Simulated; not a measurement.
# CsNi: which structure is lowest

2 trial structures of CsNi are relaxed, then compared.

Program: an electronic-structure code. Level of theory: DFT PBE, scalar-relativistic, plane waves, PAW. These are calculated values, not measurements.

1 further run of the same task is left out (it didn't finish).

### Step 1. Starting point

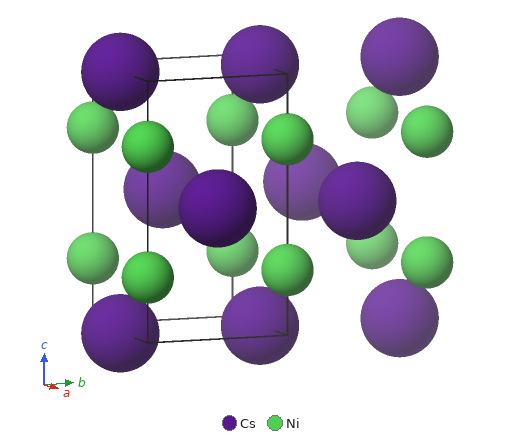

The starting structure, seen slightly off an axis (caesium purple, nickel green). 1×2×1 cells are drawn. Atoms on the faces are drawn again on the opposite ones.

As a file:

```
CELL_PARAMETERS angstrom
4.14977 0.00000 0.00000
0.00000 4.14977 0.00000
0.00000 0.00000 7.29646
ATOMIC_POSITIONS crystal
Cs 0.50000 0.00000 0.00000
Cs 0.00000 0.50000 0.50000
Ni 0.00000 0.00000 0.25000
Ni 0.00000 0.00000 0.75000
```

This is candidate A: PdO type (P4_2/mmc, No. 131).

### Step 2. Quick check of gap, pressure and forces (candidate A)

Contents of input.yaml:

```yaml
crystal:
  lattice:
    - [4.14977431, 0.0, 0.0]
    - [0.0, 4.14977431, 0.0]
    - [0.0, 0.0, 7.2964574789]
  atoms:
    - { symbol: Cs, position: [0.5, 0.0, 0.0] }
    - { symbol: Cs, position: [0.0, 0.5, 0.5] }
    - { symbol: Ni, position: [0.0, 0.0, 0.25], spin: 2.0 }
    - { symbol: Ni, position: [0.0, 0.0, 0.75], spin: 2.0 }
basis:
  ecutwfc: 420
kpoints:
  mp_grid: { grid: [4, 4, 4] }
hamiltonian:
  xc: pbe
scf:
  occupations: { method: gaussian, width: 0.1 }
  lower_state_search: "off"
output:
  forces: true
  stress: true
  eigenvalues: true
  populations: true
magnetization:
  spin_polarized: true
```

On the command line:

```bash
$ dft run input.yaml --threads 1 --pin off --max-ram 2560MiB --backend cpu --events-out ev --progress --plain --runs-dir out
```

The log of the run, shortened:

```text
[...]
SCF converged after 15 iterations
Magnetization: 0.0000 μB (27.0000 up, 27.0000 down)
Absolute magnetization: 0.0000 μB (∫|ρ↑−ρ↓|, with the PAW one-centre terms)
Spin contamination: 0.0000 ħ² per cell (⟨S²⟩ above its minimum at these occupations)
Per-site moments (μB) at R_I (Å): [(1.536625671125156e-7, 1.1396166354075856), (1.5366256719404949e-7, 1.1396166354075856), (-6.174344484437225e-7, 1.1396166354075856), (-6.174344485423301e-7, 1.1396166354075856)]
Free energy (F): -23015.226152 eV
[...]
E sigma→0 (E₀):  -23015.221506 eV
Entropy (-TS):   -0.009291 eV (-2.323 meV/atom)
Fermi energy:    7.883544 eV
[...]
--- Forces (eV/Å), atoms counted from 1 ---
  atom   1  Cs     0.00000000     0.00000000     0.00000000
  atom   2  Cs     0.00000000     0.00000000     0.00000000
  atom   3  Ni     0.00000000     0.00000000     0.00000000
  atom   4  Ni     0.00000000     0.00000000    -0.00000000
[...]
--- Stress (GPa, compression-positive) ---
        1.982164       0.000000       0.000000
        0.000000       1.982164       0.000000
        0.000000       0.000000       2.041323
  P = ⅓ Tr σ = 2.0019 GPa (20.019 kbar)
--- Band table (eV; the first three rows and the last of 36) ---
[...]
--- Löwdin populations: 4 sites ---
  site symbol       q [e]    m [muB]
     0     Cs      8.2341     0.0000
     1     Cs      8.2341     0.0000
     2     Ni     18.2058    -0.0000
     3     Ni     18.2058    -0.0000
  spilling = 0.020745 (of n_electrons = 54.000000)
```

Run time: 16 s. Hardware: 1 thread of Arm Neoverse V2, shared host; peak memory 0.45 GiB.

Per atom:

```csv
atom,Löwdin electrons
Cs1,8.23
Cs2,8.23
Ni3,18.21
Ni4,18.21
```

The Löwdin counts miss 1.12 of the 54 electrons, which the atomic orbitals do not span, so they are no charges.

The probe gives pressure 2.0 GPa, largest force 0.00 eV/Å, gap on this mesh none (metal). By this gap the next run takes a mesh of 12×12×6.

### Step 3. The relaxation (candidate A)

Contents of input.yaml:

```yaml
crystal:
  lattice:
    - [4.14977431, 0.0, 0.0]
    - [0.0, 4.14977431, 0.0]
    - [0.0, 0.0, 7.2964574789]
  atoms:
    - { symbol: Cs, position: [0.5, 0.0, 0.0] }
    - { symbol: Cs, position: [0.0, 0.5, 0.5] }
    - { symbol: Ni, position: [0.0, 0.0, 0.25] }
    - { symbol: Ni, position: [0.0, 0.0, 0.75] }
basis:
  ecutwfc: 420
kpoints:
  mp_grid: { grid: [12, 12, 6] }
hamiltonian:
  xc: pbe
scf:
  occupations: { method: gaussian, width: 0.1 }
output:
  forces: true
  stress: true
  eigenvalues: true
relax:
  adjacent_minimum: "off"
  f_tol: 0.01
  max_steps: 80
  cell: { stress_tol: 0.05 }
```

On the command line:

```bash
$ dft run input.yaml --threads 1 --pin off --max-ram 2560MiB --backend cpu --events-out ev --progress --plain --runs-dir out
```

The log of the run:

```text
Warning: RAYON_NUM_THREADS=1 ignored (pool sized by the plan → 1); use --threads N
Engine: dft, aarch64-unknown-linux-gnu
Pseudopotentials: kind: paw
Pseudopotential: Cs, paw, valence charge 9, recommended cutoff 420 eV (normal), Cs.paw
Pseudopotential: Ni, paw, valence charge 18, recommended cutoff 420 eV (normal), Ni.paw
Functional definition: PBE
  parameter kappa = 0.804
  parameter beta = 0.06672455060314922
  exchange = pbe_x(kappa = kappa, mu = beta*pi^2/3)
  correlation = pbe_c(beta = beta)
Crystal: 4 atoms, lattice volume = 125.650 Å³
Basis set: ecut = 420 eV, 2425 PW (Γ), exchange–correlation on 60×60×100 points (8 copies of the dense FFT grid, shifted against one another)
Bands: 33, of which v1, the nominal top of the filled ones, is band 27 counted from 1 (26 counted from 0)
Symmetry: 16 space group operations
Space group: P42/mmc (ITA 131), of the structure as read, at distance tolerance 5.0e-5 Å
k-points: 112 of 864
Non-local potential: Cs, projectors of the file, l = 0: 3, l = 1: 2, l = 2: 2, l = 3: 2
Non-local potential: Ni, projectors of the file, l = 0: 3, l = 1: 2, l = 2: 3, l = 3: 1
PAW form: soft (Blöchl's): semilocal exchange-correlation on the pseudo side does not see the compensation charge
PAW one-centre angular grid: Cs, 194 points (default); XC on 64 Gauss nodes
PAW one-centre angular grid: Ni, 590 points (default); XC on 64 Gauss nodes
Initial density: superposition of atomic densities (neutral atoms: chi_scale 0, normalization atom), corrected by the library's trained network
Initial wavefunctions: pseudopotential atomic-orbital guess
Functional: x = pbe(κ = 0.804, μ = 0.2195149727645171), c = pbe(β = 0.06672455060314922)
SCF iter   1: F=—  HF=-23015.222389 eV  |F-HF|=—  |Δ(HF+E_count)|=         —  Δρ=9.36e-3  dr2=1.27e-1  ethr=1.77e-3  ⟨swp⟩=7.1  Hψ=16219  notcnv=0
preconditioner: auto → LDOS  [metal: Δε(μ)=0.022 eV  Ē_g=6.180 eV  σ=0.100 eV  W_gap=0.12  n_scr=36 (ndim 8)  ℏωp=19.3 eV  f_vac=0.108  D(μ)=1.38/eV (n_scr^D=2)  β→1.0]
SCF iter   2: F=—  HF=-23015.313150 eV  |F-HF|=—  |Δ(HF+E_count)|=   9.08e-2  Δρ=3.35e-2  dr2=1.00e0  ethr=2.35e-4  ⟨swp⟩=3.0  Hψ=7937  notcnv=0  defer=145  recentre
SCF iter   3: F=—  HF=-23015.224673 eV  |F-HF|=—  |Δ(HF+E_count)|=   8.85e-2  Δρ=1.05e-2  dr2=1.32e-1  ethr=2.35e-4  ⟨swp⟩=3.1  Hψ=6903  notcnv=0  defer=145
SCF iter   4: F=—  HF=-23015.216342 eV  |F-HF|=—  |Δ(HF+E_count)|=   8.33e-3  Δρ=3.01e-3  dr2=6.28e-3  ethr=2.35e-4  ⟨swp⟩=1.8  Hψ=4834  notcnv=0  defer=41
SCF iter   5: F=—  HF=-23015.217330 eV  |F-HF|=—  |Δ(HF+E_count)|=   9.88e-4  Δρ=3.08e-4  dr2=1.64e-4  ethr=1.16e-5  ⟨swp⟩=2.1  Hψ=4905  notcnv=0  defer=35
SCF iter   6: F=—  HF=-23015.217375 eV  |F-HF|=—  |Δ(HF+E_count)|=   4.47e-5  Δρ=5.40e-4  dr2=2.83e-4  ethr=3.03e-7  ⟨swp⟩=2.1  Hψ=5435  notcnv=0  defer=38
SCF iter   7: F=—  HF=-23015.217355 eV  |F-HF|=—  |Δ(HF+E_count)|=   2.05e-5  Δρ=1.43e-4  dr2=1.85e-5  ethr=3.03e-7  ⟨swp⟩=2.0  Hψ=4766  notcnv=0  defer=35
SCF iter   8: F=—  HF=-23015.217375 eV  |F-HF|=—  |Δ(HF+E_count)|=   1.99e-5  Δρ=3.42e-5  dr2=1.09e-6  ethr=3.43e-8  ⟨swp⟩=2.3  Hψ=5374  notcnv=0  defer=29
SCF iter   9: F=-23015.217374 eV  HF=-23015.217375 eV  |F-HF|=4.35e-8  |Δ(HF+E_count)|=   5.55e-8  Δρ=7.53e-6  dr2=5.40e-8  ethr=1.85e-10  ⟨swp⟩=7.8  Hψ=18184  notcnv=0
SCF 1 converged in 9 iterations: F = -23015.217374 eV  dr2 = 5.40e-8
relax step   1: F+E_penalty+E_count = -23015.21737448 eV  Δ(F+E_penalty+E_count) = +0.000e0 eV  max|allowed force component| = 4.881e-30 eV/Å  Δτ_max = 0.0000 Å  P = +1.748 GPa  Ω = 125.650 Å³  (9 SCF iters, dr2 threshold 1.00e-7 eV, accepted)
[... from here on, the SCF cycles and remarks between the steps are left out ...]
relax step   2: F+E_penalty+E_count = -23015.30364981 eV  Δ(F+E_penalty+E_count) = -8.628e-2 eV  max|allowed force component| = 1.388e-17 eV/Å  Δτ_max = 0.0000 Å  P = +0.786 GPa  Ω = 134.795 Å³  energy of the carried Pulay correction = -6.395e-4 eV  (7 SCF iters, dr2 threshold 4.00e-7 eV, accepted)
relax step   3: F+E_penalty+E_count = -23015.42108139 eV  Δ(F+E_penalty+E_count) = -1.174e-1 eV  max|allowed force component| = 6.939e-17 eV/Å  Δτ_max = 0.0000 Å  P = +0.171 GPa  Ω = 144.455 Å³  energy of the carried Pulay correction = -1.246e-3 eV  (8 SCF iters, dr2 threshold 4.00e-7 eV, accepted)
relax step   4: F+E_penalty+E_count = -23015.61293311 eV  Δ(F+E_penalty+E_count) = -1.919e-1 eV  max|allowed force component| = 6.939e-17 eV/Å  Δτ_max = 0.0000 Å  P = -0.488 GPa  Ω = 151.188 Å³  energy of the carried Pulay correction = -1.621e-3 eV  (8 SCF iters, dr2 threshold 4.00e-7 eV, accepted)
relax step   5: F+E_penalty+E_count = -23015.83434012 eV  Δ(F+E_penalty+E_count) = -2.214e-1 eV  max|allowed force component| = 1.388e-17 eV/Å  Δτ_max = 0.0000 Å  P = -1.179 GPa  Ω = 151.989 Å³  energy of the carried Pulay correction = -1.629e-3 eV  (8 SCF iters, dr2 threshold 4.00e-7 eV, accepted)
relax step   6: F+E_penalty+E_count = -23016.07042738 eV  Δ(F+E_penalty+E_count) = -2.361e-1 eV  max|allowed force component| = 1.804e-16 eV/Å  Δτ_max = 0.0000 Å  P = -1.518 GPa  Ω = 148.241 Å³  energy of the carried Pulay correction = -1.365e-3 eV  (8 SCF iters, dr2 threshold 4.00e-7 eV, accepted)
relax step   7: F+E_penalty+E_count = -23016.31340742 eV  Δ(F+E_penalty+E_count) = -2.430e-1 eV  max|allowed force component| = 8.327e-17 eV/Å  Δτ_max = 0.0000 Å  P = -1.052 GPa  Ω = 140.430 Å³  energy of the carried Pulay correction = -8.412e-4 eV  (8 SCF iters, dr2 threshold 4.00e-7 eV, accepted)
relax step   8: F+E_penalty+E_count = -23016.53641156 eV  Δ(F+E_penalty+E_count) = -2.230e-1 eV  max|allowed force component| = 8.327e-17 eV/Å  Δτ_max = 0.0000 Å  P = -0.496 GPa  Ω = 133.712 Å³  energy of the carried Pulay correction = -3.613e-4 eV  (8 SCF iters, dr2 threshold 4.00e-7 eV, accepted)
relax step   9: F+E_penalty+E_count = -23016.68460331 eV  Δ(F+E_penalty+E_count) = -1.482e-1 eV  max|allowed force component| = 3.469e-17 eV/Å  Δτ_max = 0.0000 Å  P = +0.248 GPa  Ω = 128.007 Å³  energy of the carried Pulay correction = +7.054e-5 eV  (7 SCF iters, dr2 threshold 4.00e-7 eV, accepted)
relax step  10: F+E_penalty+E_count = -23016.69749187 eV  Δ(F+E_penalty+E_count) = -1.289e-2 eV  max|allowed force component| = 6.939e-17 eV/Å  Δτ_max = 0.0000 Å  P = -0.835 GPa  Ω = 129.716 Å³  energy of the carried Pulay correction = -3.030e-5 eV  (7 SCF iters, dr2 threshold 4.00e-7 eV, accepted)
relax step  11: F+E_penalty+E_count = -23016.70482860 eV  Δ(F+E_penalty+E_count) = -7.337e-3 eV  max|allowed force component| = 4.163e-17 eV/Å  Δτ_max = 0.0000 Å  P = +0.339 GPa  Ω = 126.625 Å³  energy of the carried Pulay correction = +1.868e-4 eV  (7 SCF iters, dr2 threshold 4.00e-7 eV, accepted)
relax step  12: F+E_penalty+E_count = -23016.70596474 eV  Δ(F+E_penalty+E_count) = -1.136e-3 eV  max|allowed force component| = 6.939e-17 eV/Å  Δτ_max = 0.0000 Å  P = +0.006 GPa  Ω = 127.663 Å³  energy of the carried Pulay correction = +1.107e-4 eV  (6 SCF iters, dr2 threshold 4.00e-7 eV, accepted)
relax step  13: F+E_penalty+E_count = -23016.98566689 eV  Δ(F+E_penalty+E_count) = -2.797e-1 eV  max|allowed force component| = 5.551e-17 eV/Å  Δτ_max = 0.0000 Å  P = +3.069 GPa  Ω = 127.663 Å³  stress off target by 4.54e0 GPa  SCF on the basis re-selected at this cell (its energy is not comparable with the rows above)  (10 SCF iters)
relax step  14: F+E_penalty+E_count = -23017.22234765 eV  Δ(F+E_penalty+E_count) = -2.367e-1 eV  max|allowed force component| = 1.388e-17 eV/Å  Δτ_max = 0.0000 Å  P = +2.604 GPa  Ω = 134.481 Å³  energy of the carried Pulay correction = -3.448e-4 eV  (8 SCF iters, dr2 threshold 4.00e-7 eV, accepted)
relax step  15: F+E_penalty+E_count = -23017.47087825 eV  Δ(F+E_penalty+E_count) = -2.485e-1 eV  max|allowed force component| = 3.816e-17 eV/Å  Δτ_max = 0.0000 Å  P = +2.210 GPa  Ω = 142.665 Å³  energy of the carried Pulay correction = -7.385e-4 eV  (8 SCF iters, dr2 threshold 4.00e-7 eV, accepted)
relax step  16: F+E_penalty+E_count = -23017.69483117 eV  Δ(F+E_penalty+E_count) = -2.240e-1 eV  max|allowed force component| = 2.602e-18 eV/Å  Δτ_max = 0.0000 Å  P = +1.807 GPa  Ω = 150.031 Å³  energy of the carried Pulay correction = -1.053e-3 eV  (9 SCF iters, dr2 threshold 4.00e-7 eV, accepted)
relax step  17: F+E_penalty+E_count = -23017.84502929 eV  Δ(F+E_penalty+E_count) = -1.502e-1 eV  max|allowed force component| = 1.735e-17 eV/Å  Δτ_max = 0.0000 Å  P = +0.915 GPa  Ω = 157.484 Å³  energy of the carried Pulay correction = -1.350e-3 eV  (9 SCF iters, dr2 threshold 4.00e-7 eV, accepted)
relax step  18: F+E_penalty+E_count = -23017.86720227 eV  Δ(F+E_penalty+E_count) = -2.217e-2 eV  max|allowed force component| = 1.388e-17 eV/Å  Δτ_max = 0.0000 Å  P = -0.387 GPa  Ω = 164.593 Å³  energy of the carried Pulay correction = -1.639e-3 eV  (8 SCF iters, dr2 threshold 4.00e-7 eV, accepted)
relax step  19: F+E_penalty+E_count = -23017.87183162 eV  Δ(F+E_penalty+E_count) = -4.629e-3 eV  max|allowed force component| = 5.204e-18 eV/Å  Δτ_max = 0.0000 Å  P = -0.008 GPa  Ω = 162.688 Å³  energy of the carried Pulay correction = -1.563e-3 eV  (9 SCF iters, dr2 threshold 4.00e-7 eV, accepted)
relax step  20: F+E_penalty+E_count = -23018.01953762 eV  Δ(F+E_penalty+E_count) = -1.477e-1 eV  max|allowed force component| = 1.041e-17 eV/Å  Δτ_max = 0.0000 Å  P = +1.510 GPa  Ω = 162.688 Å³  stress off target by 2.15e0 GPa  SCF on the basis re-selected at this cell (its energy is not comparable with the rows above)  (12 SCF iters)
relax step  21: F+E_penalty+E_count = -23018.11079074 eV  Δ(F+E_penalty+E_count) = -9.125e-2 eV  max|allowed force component| = 3.254e-30 eV/Å  Δτ_max = 0.0000 Å  P = +1.026 GPa  Ω = 169.974 Å³  energy of the carried Pulay correction = -4.362e-4 eV  (7 SCF iters, dr2 threshold 4.00e-7 eV, accepted)
relax step  22: F+E_penalty+E_count = -23018.17758639 eV  Δ(F+E_penalty+E_count) = -6.680e-2 eV  max|allowed force component| = 6.939e-18 eV/Å  Δτ_max = 0.0000 Å  P = +0.259 GPa  Ω = 181.387 Å³  energy of the carried Pulay correction = -1.685e-3 eV  (9 SCF iters, dr2 threshold 4.00e-7 eV, accepted)
relax step  23: F+E_penalty+E_count = -23018.18395075 eV  Δ(F+E_penalty+E_count) = -6.364e-3 eV  max|allowed force component| = 1.183e-30 eV/Å  Δτ_max = 0.0000 Å  P = +0.249 GPa  Ω = 185.719 Å³  energy of the carried Pulay correction = -1.999e-3 eV  (9 SCF iters, dr2 threshold 4.00e-7 eV, accepted)
relax step  24: F+E_penalty+E_count = -23018.18910745 eV  Δ(F+E_penalty+E_count) = -5.157e-3 eV  max|allowed force component| = 8.674e-18 eV/Å  Δτ_max = 0.0000 Å  P = -0.004 GPa  Ω = 187.292 Å³  energy of the carried Pulay correction = -2.233e-3 eV  (7 SCF iters, dr2 threshold 4.00e-7 eV, accepted)
relax step  25: F+E_penalty+E_count = -23018.19524996 eV  Δ(F+E_penalty+E_count) = -6.143e-3 eV  max|allowed force component| = 1.208e-30 eV/Å  Δτ_max = 0.0000 Å  P = +0.080 GPa  Ω = 187.292 Å³  stress off target by 1.13e-1 GPa  SCF on the basis re-selected at this cell (its energy is not comparable with the rows above)  (16 SCF iters)
relax step  26: F+E_penalty+E_count = -23018.19590133 eV  Δ(F+E_penalty+E_count) = -6.514e-4 eV  max|allowed force component| = 5.204e-18 eV/Å  Δτ_max = 0.0000 Å  P = +0.012 GPa  Ω = 188.906 Å³  energy of the carried Pulay correction = -5.873e-5 eV  (9 SCF iters, dr2 threshold 3.21e-8 eV, accepted)
Basis set: ecut = 420 eV, 3707 PW (Γ), exchange–correlation on 90×90×60 points (8 copies of the dense FFT grid, shifted against one another)
iter 1 solved again at ethr=1.07e-5 eV; its pass at ethr=3.10e-3 eV (dr2=5.80e-3 eV) is discarded
SCF iter   1: F=—  HF=-23018.189435 eV  |F-HF|=—  |Δ(HF+E_count)|=         —  Δρ=5.03e-4  dr2=7.54e-4  ethr=1.07e-5  ⟨swp⟩=2.4  Hψ=22888  notcnv=0
preconditioner: auto → LDOS  [metal: Δε(μ)=0.029 eV  Ē_g=5.855 eV  σ=0.100 eV  W_gap=0.16  n_scr=38 (ndim 8)  ℏωp=15.8 eV  f_vac=0.273  D(μ)=6.80/eV (n_scr^D=46)  β→1.0]
SCF iter   2: F=—  HF=-23018.195946 eV  |F-HF|=—  |Δ(HF+E_count)|=   6.51e-3  Δρ=9.20e-4  dr2=1.46e-3  ethr=1.40e-6  ⟨swp⟩=2.1  Hψ=5426  notcnv=0
SCF iter   3: F=—  HF=-23018.195868 eV  |F-HF|=—  |Δ(HF+E_count)|=   7.86e-5  Δρ=2.50e-4  dr2=1.89e-4  ethr=1.40e-6  ⟨swp⟩=1.0  Hψ=3697  notcnv=0
SCF iter   4: F=—  HF=-23018.195796 eV  |F-HF|=—  |Δ(HF+E_count)|=   7.18e-5  Δρ=1.99e-4  dr2=9.60e-5  ethr=3.50e-7  ⟨swp⟩=1.1  Hψ=3703  notcnv=0
SCF iter   5: F=—  HF=-23018.195798 eV  |F-HF|=—  |Δ(HF+E_count)|=   2.31e-6  Δρ=7.95e-5  dr2=2.10e-5  ethr=1.78e-7  ⟨swp⟩=1.0  Hψ=3697  notcnv=0
SCF iter   6: F=—  HF=-23018.195928 eV  |F-HF|=—  |Δ(HF+E_count)|=   1.30e-4  Δρ=1.77e-5  dr2=3.16e-7  ethr=3.90e-8  ⟨swp⟩=2.0  Hψ=4812  notcnv=0
Step cancelled. What follows is not a result of the run: it is the report of the last solve that finished, which converged after 9 SCF iterations.
Free energy (F): -23018.195901 eV
Harris-Foulkes:  -23018.195901 eV  (|F-HF|=7.28e-11)
Internal energy: -23018.161259 eV  (E = F + TS)
E sigma→0 (E₀):  -23018.178580 eV
Entropy (-TS):   -0.034642 eV (-8.661 meV/atom)
Fermi energy:    4.861343 eV
--- Per-component energies (eV) ---
  E_band       = -1128.493395
  E_kinetic    = 852.096089
  E_local      = -14906.235405  (includes V_loc(G=0)·N_el)
  E_nonlocal   = 1344.785536
  E_hartree    = 6580.629237
  E_xc         = -513.915131
  E_vxc        = -465.639201  (∫ρ·V_xc dr)
  E_paw        = -13405.044986  (= ΣΔE_a)
  E_vpaw       = -1114.761693  (= ΣTr[D̂ρ^β])
  E_aug_tail   = 0.001064  (compensation charges beyond the density's cutoff)
  E_ewald      = -2970.477663
  E_smearing   = -0.034642  (= −TS)
  E_closure    = 0.000000  (closes the sum)
  Σ components = -23018.195901   (vs F -23018.195901, Δ=0.00e0)
--- Forces (eV/Å), atoms counted from 1 ---
  atom   1  Cs    -0.00000000    -0.00000000     0.00000000
  atom   2  Cs     0.00000000     0.00000000     0.00000000
  atom   3  Ni    -0.00000000     0.00000000     0.00000000
  atom   4  Ni     0.00000000     0.00000000    -0.00000000
  max |Σ_I F_I| component: 6.94e-18 eV/Å
--- Stress (GPa, compression-positive) ---
        0.013827      -0.000000      -0.000000
       -0.000000       0.013827      -0.000000
       -0.000000      -0.000000      -0.018778
  P = ⅓ Tr σ = 0.0030 GPa (0.030 kbar)
--- Band table (eV; the first three rows and the last of 112) ---
  k-point 0: bands = ["-97.3578", "-97.3150", "-58.3442", "-58.0037", "-57.5604", "-57.5604", "-57.5250", "-57.5250", "-17.9438", "-17.9207", "-4.9781", "-4.9781", "-4.6678", "-4.6621", "-4.6621", "-4.5970", "0.8003", "2.7165", "2.8973", "2.8973", "3.8791", "3.9502", "4.6655", "4.6676", "4.7974", "4.8894", "5.0939", "5.0939", "6.1626", "6.9762", "6.9762", "7.6189", "7.8771"]
[... 3 lines left out ...]
End of that report.
Error: SIGTERM received: cancelled by the caller after 6 completed SCF iterations
```

It took 18 min on 1 thread of Arm Neoverse V2, shared host.

It was stopped at the time limit.

### Step 4. Candidate B: nickel arsenide type (P6_3/mmc, No. 194)

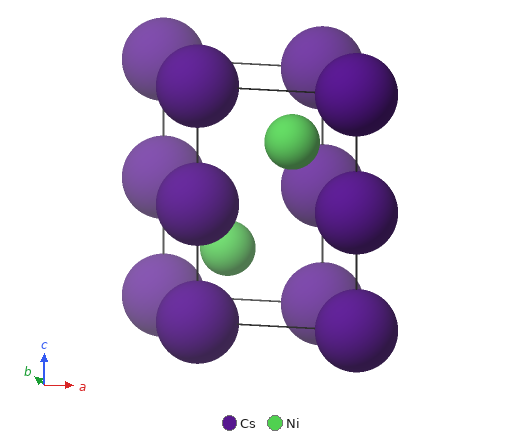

The start of candidate B, seen slightly off an axis (caesium purple, nickel green); 1×1×1 cells, with atoms on the faces drawn twice.

```cif
data_structure
_symmetry_space_group_name_H-M 'P6_3/mmc'
_symmetry_Int_Tables_number 194
_cell_length_a 4.3489
_cell_length_b 4.3489
_cell_length_c 6.2127
_cell_angle_alpha 90.000
_cell_angle_beta 90.000
_cell_angle_gamma 120.000
_cell_volume 101.76
loop_
_atom_site_label
_atom_site_type_symbol
_atom_site_symmetry_multiplicity
_atom_site_Wyckoff_symbol
_atom_site_fract_x
_atom_site_fract_y
_atom_site_fract_z
_atom_site_occupancy
Cs1 Cs 2 a 0.00000 0.00000 0.00000 1
Ni1 Ni 2 c 0.33333 0.66667 0.25000 1
```

### Step 5. A first look at the start (candidate B)

Contents of input.yaml:

```yaml
crystal:
  lattice:
    - [4.3489188887, 0.0, 0.0]
    - [-2.1744594443, 3.7662742365, 0.0]
    - [0.0, 0.0, 6.2127417905]
  atoms:
    - { symbol: Cs, position: [0.0, 0.0, 0.0] }
    - { symbol: Cs, position: [0.0, 0.0, 0.5] }
    - { symbol: Ni, position: [0.3333333333, 0.6666666667, 0.25], spin: 2.0 }
    - { symbol: Ni, position: [0.6666666667, 0.3333333333, 0.75], spin: 2.0 }
basis:
  ecutwfc: 420
kpoints:
  mp_grid: { grid: [6, 6, 4] }
hamiltonian:
  xc: pbe
scf:
  occupations: { method: gaussian, width: 0.1 }
  lower_state_search: "off"
output:
  forces: true
  stress: true
  eigenvalues: true
  populations: true
magnetization:
  spin_polarized: true
```

On the command line:

```bash
$ dft run input.yaml --threads 1 --pin off --max-ram 2560MiB --backend cpu --events-out ev --progress --plain --runs-dir out
```

The log of the run, shortened:

```text
[...]
SCF converged after 15 iterations
Magnetization: 0.0000 μB (27.0000 up, 27.0000 down)
Absolute magnetization: 0.0000 μB (∫|ρ↑−ρ↓|, with the PAW one-centre terms)
Spin contamination: 0.0000 ħ² per cell (⟨S²⟩ above its minimum at these occupations)
Per-site moments (μB) at R_I (Å): [(1.6245017384289344e-7, 1.217870898925507), (1.624501738511812e-7, 1.217870898925507), (-3.9535137116809776e-7, 1.217870898925507), (-3.953513714938941e-7, 1.217870898925507)]
Free energy (F): -23014.284096 eV
[...]
E sigma→0 (E₀):  -23014.277858 eV
Entropy (-TS):   -0.012478 eV (-3.119 meV/atom)
Fermi energy:    10.218239 eV
[...]
--- Forces (eV/Å), atoms counted from 1 ---
  atom   1  Cs    -0.00000000     0.00000000     0.00000000
  atom   2  Cs    -0.00000000     0.00000000    -0.00000000
  atom   3  Ni    -0.00000000    -0.00000000     0.00000000
  atom   4  Ni     0.00000000     0.00000000     0.00000000
[...]
--- Stress (GPa, compression-positive) ---
        2.179775      -0.000000       0.000000
       -0.000000       2.179775       0.000000
        0.000000       0.000000      15.755673
  P = ⅓ Tr σ = 6.7051 GPa (67.051 kbar)
--- Band table (eV; the first three rows and the last of 42) ---
[...]
--- Löwdin populations: 4 sites ---
  site symbol       q [e]    m [muB]
     0     Cs      8.2325     0.0000
     1     Cs      8.2325     0.0000
     2     Ni     18.1981    -0.0000
     3     Ni     18.1981    -0.0000
  spilling = 0.021088 (of n_electrons = 54.000000)
```

Wall time 17 s (1 thread of Arm Neoverse V2, shared host); peak memory 0.42 GiB.

By site:

```csv
atom,Löwdin electrons
Cs1,8.23
Cs2,8.23
Ni3,18.20
Ni4,18.20
```

The Löwdin counts miss 1.14 of the 54 electrons, which the atomic orbitals do not span, so they are no charges.

From the probe: pressure 6.7 GPa, largest force 0.00 eV/Å, gap on this mesh none (metal). With stress or forces this large, a rough relaxation on a coarse mesh goes ahead of the careful one.

(Continued in part 2 of 2.)
